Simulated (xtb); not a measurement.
**BH2Br (SMILES [H]B([H])Br): levels of theory compared**

Wanted: a comparison of 3 runs (GFN-FF, GFN2-xTB, GFN1-xTB) of BH2Br. 

The calculation is run with xtb 6.7.1.

5 further runs of the same task are left out: 5 set aside as unsound or not needed.

### Step 1. The molecule

BH2Br has 4 atoms, charge 0, and is taken as a singlet. As SMILES, `[H]B([H])Br`. The coordinates come from a GFN2-xTB relaxation.

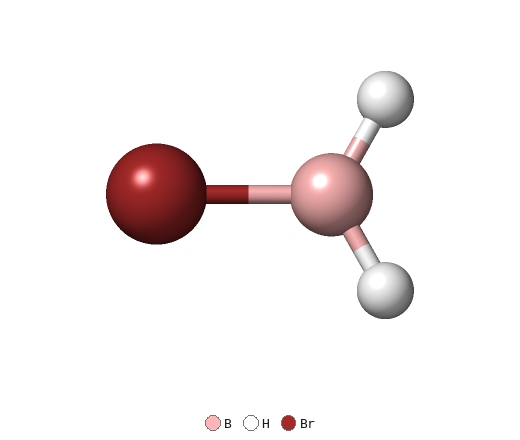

Viewed from a chosen angle; boron pink, hydrogen white, bromine red.

### Step 2. Energy and forces at GFN-FF (run 1)

detailed.inp

```
$chrg 0
$spin 0
$end
```

struc.xyz

```xyz
4
start
B      0.091040     0.150920    -0.000430
H      1.259830     0.109070     0.015270
H     -0.490130     1.165750    -0.019120
Br    -0.860740    -1.425740     0.004280
```

Command:

```sh
$ xtb --gff --grad -I detailed.inp -P 1 -- struc.xyz > out.txt
```

What it wrote:

```text
* xtb version 6.7.1
[...]
         ::                     SUMMARY                     ::
         :::::::::::::::::::::::::::::::::::::::::::::::::::::
         :: total energy              -0.294514869475 Eh    ::
         :: gradient norm              0.041902263989 Eh/a0 ::
         ::.................................................::
         :: bond energy               -0.303083454323 Eh    ::
         :: angle energy               0.000471940412 Eh    ::
         :: torsion energy             0.000000000000 Eh    ::
         :: repulsion energy           0.011986288800 Eh    ::
         :: electrostat energy        -0.002987294853 Eh    ::
         :: dispersion energy         -0.000902349511 Eh    ::
         :: HB energy                  0.000000000000 Eh    ::
         :: XB energy                  0.000000000000 Eh    ::
         :: bonded atm energy          0.000000000000 Eh    ::
         :: external energy            0.000000000000 Eh    ::
         :: add. restraining           0.000000000000 Eh    ::
         :: total charge               0.000000000000 e     ::
[...]
molecular dipole:
                 x           y           z       tot (Debye)
 q only:        0.219       0.362      -0.001       1.076
           -------------------------------------------------
          | TOTAL ENERGY               -0.294514869475 Eh   |
          | GRADIENT NORM               0.041902263989 Eh/α |
           -------------------------------------------------
########################################################################
[WARNING] Runtime exception occurred
-1- gfnff_setup: Could not read topology file.
########################################################################
[...]
```

Standard error:

```text
normal termination of xtb
```

Run time: 0.021 s. Hardware: 1 thread of Intel Xeon 6975P-C (Granite Rapids), shared host.

### Step 3. A single-point energy at GFN2-xTB (run 2)

input.inp

```
$scc
   broydamp=0.05
$end
```

struc.sdf

```

     RDKit          3D

  4  3  0  0  0  0  0  0  0  0999 V2000
    0.0910    0.1509   -0.0004 B   0  0  0  0  0  0  0  0  0  0  0  0
    1.2598    0.1091    0.0153 H   0  0  0  0  0  0  0  0  0  0  0  0
   -0.4901    1.1658   -0.0191 H   0  0  0  0  0  0  0  0  0  0  0  0
   -0.8607   -1.4257    0.0043 Br  0  0  0  0  0  0  0  0  0  0  0  0
  2  1  1  0
  3  1  1  0
  4  1  1  0
M  END
$$$$
```

Command:

```sh
$ xtb -I input.inp --gfn2 -- struc.sdf | tee run.log
```

What it wrote:

```text
* xtb version 6.7.1
[...]
          :  # basis functions                  16          :
[...]
          :  # electrons                        12          :
[...]
          :  Hamiltonian                  GFN2-xTB          :
[...]
          :  net charge                          0          :
          :  unpaired electrons                  0          :
[...]
   *** convergence criteria satisfied after 22 iterations ***
[...]
         ::                     SUMMARY                     ::
         :::::::::::::::::::::::::::::::::::::::::::::::::::::
         :: total energy              -6.365016288337 Eh    ::
         :: gradient norm              0.000134610334 Eh/a0 ::
         :: HOMO-LUMO gap              3.531980714640 eV    ::
         ::.................................................::
         :: SCC energy                -6.400149679456 Eh    ::
         :: -> isotropic ES            0.025007648847 Eh    ::
         :: -> anisotropic ES         -0.001127410204 Eh    ::
         :: -> anisotropic XC         -0.014122706573 Eh    ::
         :: -> dispersion             -0.001300152067 Eh    ::
         :: repulsion energy           0.035133391119 Eh    ::
         :: add. restraining           0.000000000000 Eh    ::
         :: total charge              -0.000000000000 e     ::
         :::::::::::::::::::::::::::::::::::::::::::::::::::::
[...]
         6        2.0000           -0.4230195             -11.5109 (HOMO)
         7                         -0.2932216              -7.9790 (LUMO)
[...]
     #   Z          covCN         q      C6AA      α(0)
     1   5 B        2.728     0.321    16.736     6.853
     2   1 H        0.939    -0.086     5.099     3.530
     3   1 H        0.939    -0.086     5.099     3.530
     4  35 Br       0.850    -0.148   188.920    22.161
[...]
molecular dipole:
                 x           y           z       tot (Debye)
 q only:        0.170       0.282      -0.001
   full:        0.655       1.085      -0.003       3.221
molecular quadrupole (traceless):
[...]
          | TOTAL ENERGY               -6.365016288337 Eh   |
          | GRADIENT NORM               0.000134610334 Eh/α |
          | HOMO-LUMO GAP               3.531980714640 eV   |
           -------------------------------------------------
[...]
```

Standard error:

```text
normal termination of xtb
```

Wall time 0.025 s (1 thread of Intel Xeon 6975P-C (Granite Rapids), shared host).

### Step 4. Energy and forces at GFN1-xTB (run 3)

input.xyz

```xyz
4
BBrH2
B      0.09104     0.15092    -0.00043
H      1.25983     0.10907     0.01527
H     -0.49013     1.16575    -0.01912
Br    -0.86074    -1.42574     0.00428
```

Command:

```sh
$ xtb --grad --json --gfn 1 --parallel 1 -- input.xyz > out.txt
```

What it wrote:

```text
* xtb version 6.7.1
[...]
          :  # basis functions                  18          :
[...]
          :  # electrons                        12          :
[...]
          :  Hamiltonian                  GFN1-xTB          :
[...]
          :  net charge                          0          :
          :  unpaired electrons                  0          :
[...]
   *** convergence criteria satisfied after 10 iterations ***
[...]
         ::                     SUMMARY                     ::
         :::::::::::::::::::::::::::::::::::::::::::::::::::::
         :: total energy              -6.336140857147 Eh    ::
         :: gradient norm              0.074574986773 Eh/a0 ::
         :: HOMO-LUMO gap              3.916920869882 eV    ::
         ::.................................................::
         :: SCC energy                -6.393221187273 Eh    ::
         :: -> electrostatic           0.003003561083 Eh    ::
         :: repulsion energy           0.057760868576 Eh    ::
         :: dispersion energy         -0.000680538451 Eh    ::
         :: halogen bond corr.         0.000000000000 Eh    ::
         :: add. restraining           0.000000000000 Eh    ::
         :: total charge               0.000000000000 e     ::
         :::::::::::::::::::::::::::::::::::::::::::::::::::::
[...]
         6        2.0000           -0.4261215             -11.5954 (HOMO)
         7                         -0.2821773              -7.6784 (LUMO)
[...]
     #   Z sym  total        # sym  WBO       # sym  WBO       # sym  WBO
 ---------------------------------------------------------------------------
     1   5 B    3.242 --     4 Br   1.305     2 H    0.968     3 H    0.968
     2   1 H    1.003 --     1 B    0.968
     3   1 H    1.003 --     1 B    0.968
     4  35 Br   1.347 --     1 B    1.305
 ---------------------------------------------------------------------------
[...]
          | TOTAL ENERGY               -6.336140857147 Eh   |
          | GRADIENT NORM               0.074574986773 Eh/α |
          | HOMO-LUMO GAP               3.916920869882 eV   |
           -------------------------------------------------
[...]
```

Standard error:

```text
normal termination of xtb
```

Run time: 0.026 s. Hardware: 1 thread of Intel Xeon 6975P-C (Granite Rapids), shared host.

### Step 5. All runs side by side

```csv
run,level,task,broyden damping,energy (Eh),dipole moment (D),dispersion energy (kJ/mol),largest force (eV/Å),wall time
1,GFN-FF,gradient,–,-0.294515,1.08,-2.37,1.520,0.021 s
2,GFN2-xTB,energy,0.05,-6.365016,3.22,-3.41,–,0.025 s
3,GFN1-xTB,gradient,–,-6.336141,0.66,-1.79,2.970,0.026 s
```

### Step 6. What came out

| quantity | value |
| --- | --- |
| run 3: total energy | -6.33614 Eh |
| run 3: dipole moment | 0.66 D |
| run 3: HOMO energy | -11.60 eV |
| run 3: LUMO energy | -7.68 eV |
| run 3: HOMO–LUMO gap | 3.92 eV |
| run 3: dispersion energy | -1.79 kJ/mol |
| run 3: largest force on an atom | 2.970 eV/Å |

**Reading.** The dipole moment (its size) runs from 0.66 D (GFN1-xTB) to 3.22 D (GFN2-xTB). Force-field and semi-empirical energies have zeros of their own, so their totals don't compare. All runs together took 0.072 s, the longest 0.026 s.
